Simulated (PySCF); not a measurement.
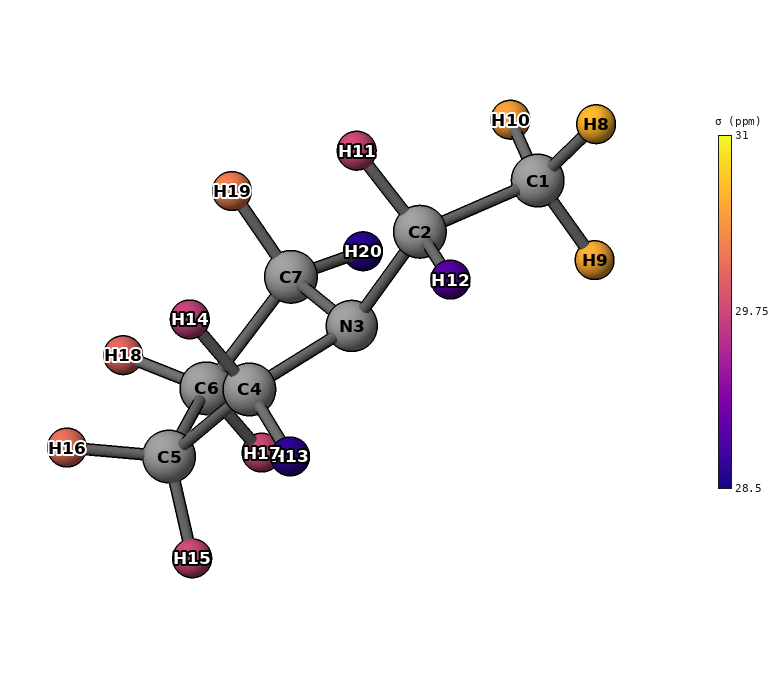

Atoms are coloured by their isotropic NMR shieldings (H only, the others grey). Geometry: an end point of a reaction path computed with GFN2-xTB. Properties computed with GIAO PBE0/pcSseg-1 NMR shielding, non-relativistic, gas phase (PySCF 2.14.0).

List the isotropic NMR shieldings of the H atoms.

```json
{"atom": "H8", "σ (ppm)": "30.60"}
{"atom": "H9", "σ (ppm)": "30.52"}
{"atom": "H10", "σ (ppm)": "30.46"}
{"atom": "H11", "σ (ppm)": "29.78"}
{"atom": "H12", "σ (ppm)": "28.88"}
{"atom": "H13", "σ (ppm)": "28.65"}
{"atom": "H14", "σ (ppm)": "29.71"}
{"atom": "H15", "σ (ppm)": "29.79"}
{"atom": "H16", "σ (ppm)": "30.09"}
{"atom": "H17", "σ (ppm)": "29.76"}
{"atom": "H18", "σ (ppm)": "30.00"}
{"atom": "H19", "σ (ppm)": "30.20"}
{"atom": "H20", "σ (ppm)": "28.62"}
```

The PBE0/pcSseg-1 NMR shielding run behind this (20 atoms in its input) took 18 s of wall time on one thread of AMD EPYC 9R14, with a peak memory of 0.87 GiB. The host was shared with other jobs, which can slow a run.
